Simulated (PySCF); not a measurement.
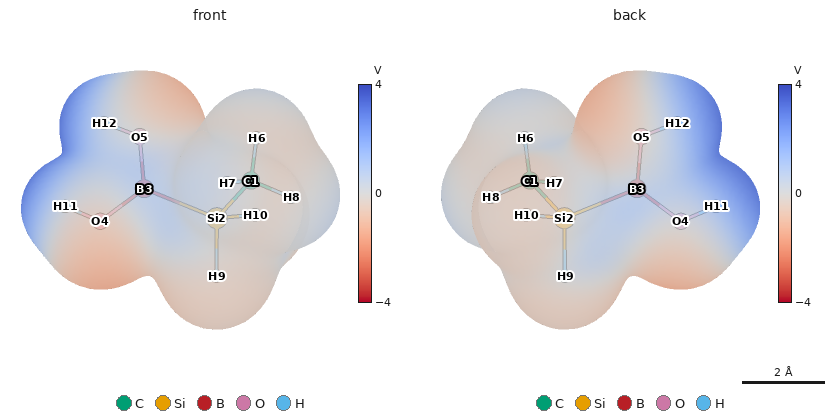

*CH$_{7}$BO$_{2}$Si (SMILES C[SiH2]B(O)O). The molecular electrostatic potential painted on the density surface at 0.002 e/bohr³, seen from the front and from behind; the colour scale runs from red (negative) to blue (positive).*

Geometry: GFN2-xTB.

Level of theory: PBE0/pcSseg-1, SCF density, gas phase, non-relativistic in PySCF.

```xyz
12

C     1.9378    0.1267    0.2636
Si    0.4182   -0.8057   -0.4240
B    -1.2707    0.1402   -0.0433
O    -2.2036   -0.4690    0.7289
O    -1.4676    1.3761   -0.5652
H     2.0203    1.1141   -0.1823
H     1.8723    0.2577    1.3407
H     2.8578   -0.4090    0.0534
H     0.4746   -2.1683    0.1384
H     0.6829   -0.9870   -1.8668
H    -3.0220    0.0035    0.9060
H    -2.2988    1.8199   -0.3755
```

Q: Where is the surface potential most negative and most positive?

A: The most negative region (about −1.3 V) lies over O4, the most positive (about +3.0 V) over H11 and H12. O4 is a likely acceptor of a hydrogen bond.

Q: How polar is the molecule by this calculation?

A: Its dipole moment is 3.43 D.

The PBE0/pcSseg-1 NMR shielding run behind this (12 atoms in its input) took 27 s (wall time) on one thread of Arm Neoverse N1, with a peak memory of 0.59 GiB. The host was shared with other jobs.
